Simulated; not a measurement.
A series of calculations on BH₃O₂ClF

### Relaxation

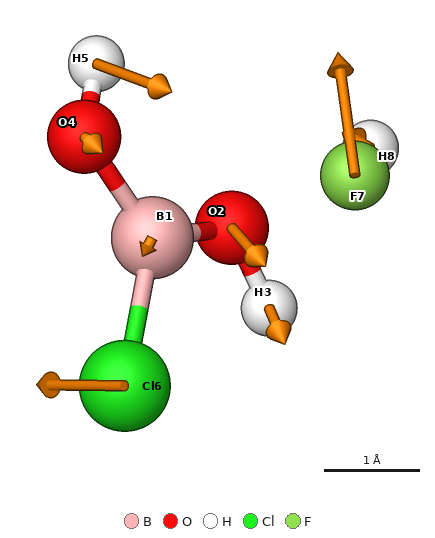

A relaxation of BH3O2ClF. The starting structure is drawn; orange arrows show the displacements, at their true length. The two geometries are superimposed by the best rigid fit.

Style: ball-and-stick. Shown at a tilt.

The run was meant to prepare an end point of a later path (reaction) calculation, from a guessed geometry; whether the relaxed structure still is that end point isn't judged here.

Method: RKS r2SCAN-D4/def2-SVP. Set-up: no spin polarisation; force threshold 0.03 eV/Å; at most 50 steps.

Describe the change and its energy.

The energy falls by 8.44 kcal/mol in 18 accepted moves (20 points after the start). Largest force component: 0.53 eV/Å at the start, 0.0045 eV/Å at the end. The line search rejected the trial steps at points 1, 5 of the run, counted from 0. The atom that moves furthest after the best rigid fit is F7 (1.53 Å). Largest moves by element: F 1.53 Å, Cl 1.45 Å, H 1.25 Å, O 0.85 Å, B 0.23 Å. Some distances before and after: F7–H8 0.926 → 0.947 Å, O4–H5 0.967 → 0.980 Å, B1–O4 1.347 → 1.335 Å, B1–O2 1.388 → 1.384 Å. Among the angles between lasting bonds that change: O4–B1–Cl6 118.1° → 120.8°, O2–B1–Cl6 121.3° → 118.8°. Cost: 52 s on 2 threads of AMD EPYC 7R43 64-Core Processor (Zen 3), on a shared host, peak memory 0.18 GiB.

Limits of the set-up: the start holds two separate molecules, 2.2 Å apart at their closest, whose relative position is a soft coordinate.

### Relaxation

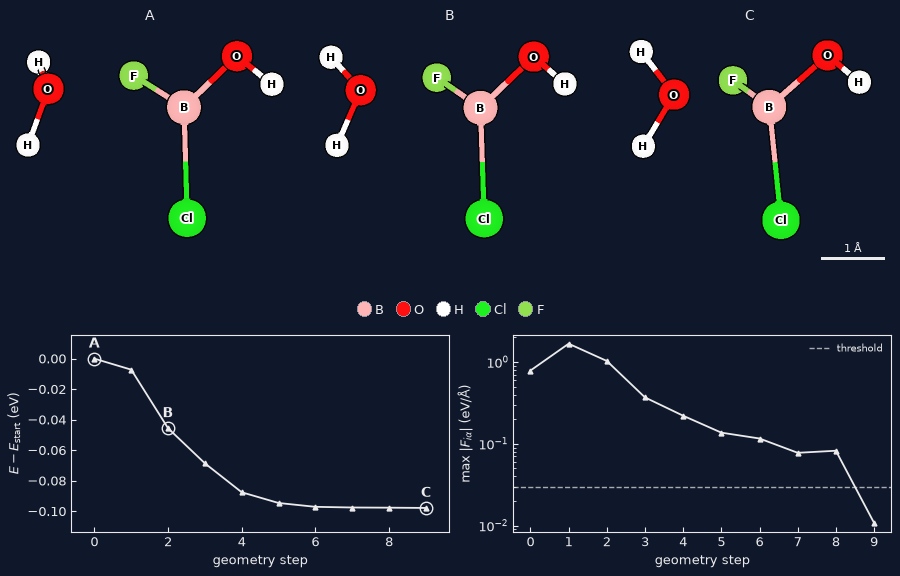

Frames of a relaxation of BH3O2ClF, marked on the history of the run. A ball-and-stick model, seen face on.

The run was meant to prepare an end point of a later path (reaction) calculation, from a guessed geometry; whether the relaxed structure still is that end point isn't judged here.

All numbers below come from RKS r2SCAN-D4/def2-SVP. Set-up: no spin polarisation; force threshold 0.03 eV/Å; at most 50 steps.

> What happens along the run?

After 9 geometry steps the energy has fallen by 0.098 eV. Largest force component: 0.79 eV/Å at the start, 0.011 eV/Å at the end. The largest move after the best rigid fit is that of an O atom, 0.47 Å. By element the largest moves are O 0.47 Å, H 0.31 Å, B 0.26 Å, F 0.14 Å, Cl 0.14 Å. Near-neighbour distances that change, for instance: B–O 2.605 → 1.898 Å, B–Cl 1.788 → 1.835 Å, B–F 1.327 → 1.349 Å, B–O 1.340 → 1.361 Å. Bond angles that change, for instance: O–B–Cl 122.8° → 119.5°, H–O–H 102.7° → 105.5°, Cl–B–F 117.7° → 115.4°. Cost: 27 s on 2 threads of AMD EPYC 7R43 64-Core Processor (Zen 3), on a shared host, peak memory 0.17 GiB. From step 0 to 2: an O atom moves most (0.21 Å), energy −0.046 eV. From step 2 to 9: an O atom moves most (0.26 Å), energy −0.052 eV.

```
step  E − E(0), eV  largest force component, eV/Å
   0        0.0000                         0.7867
   1       -0.0072                         1.6744
   2       -0.0456                         1.0299
   3       -0.0686                         0.3689
   4       -0.0876                         0.2203
   5       -0.0946                         0.1368
   6       -0.0971                         0.1160
   7       -0.0975                         0.0776
   8       -0.0976                         0.0822
   9       -0.0978                         0.0108
```

### Path

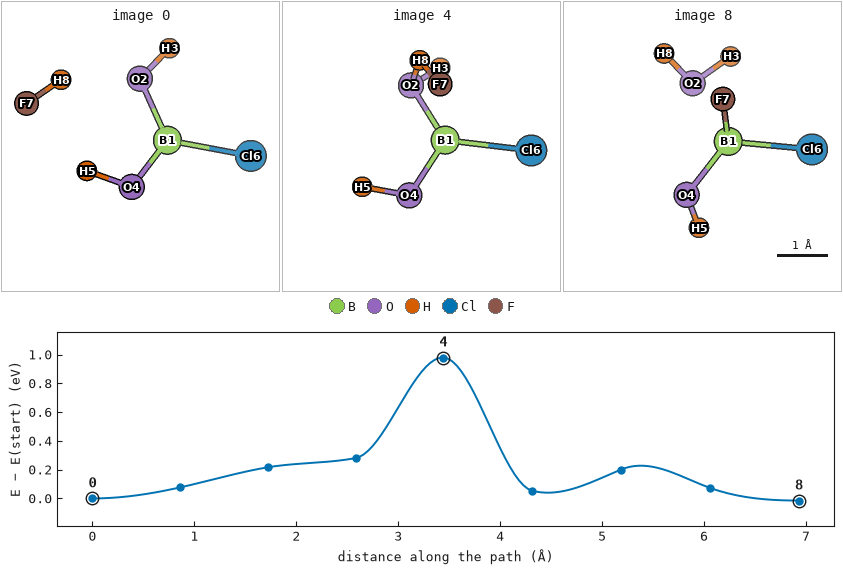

A search for the minimum-energy path of BH3O2ClF by the nudged elastic band. Images are numbered from 0 (start) to 8 (end). A ball-and-stick model, seen at a tilt.

Method: RKS r2SCAN-D4/def2-SVP. Settings: 7 movable images; climbing image; force threshold 0.05 eV/Å; iteration limit 60; starting path through a guess of the saddle point.

Q: Read off the barrier and say what moves.

A: The highest point, image 4, lies 0.98 eV above the start and 0.99 eV above the end; the end is at −0.01 eV relative to the start. The profile has 2 maxima (images 4, 6) with a dip at image 5 (+0.05 eV), so the process runs in steps. The path has more than one stage, and so few images may leave a stage unresolved. Breaking: B1–O2 (1.38 → 1.52 at the top → 1.90 Å), F7–H8 (0.95 → 1.15 at the top → 2.38 Å). Forming: B1–F7 (3.02 → 1.70 at the top → 1.35 Å), O2–H8 (1.69 → 1.23 at the top → 0.97 Å). The band converged in 22 iterations. The largest component of the band force went from 110 to 0.044 eV/Å. The climbing image converged on the top of the path. Its vibrational analysis gives one imaginary mode (898i cm⁻¹), as a transition state must have.

The run took 6 min on 2 threads of AMD EPYC 7R43 64-Core Processor (Zen 3), with other jobs on the host, peak memory 0.16 GiB.
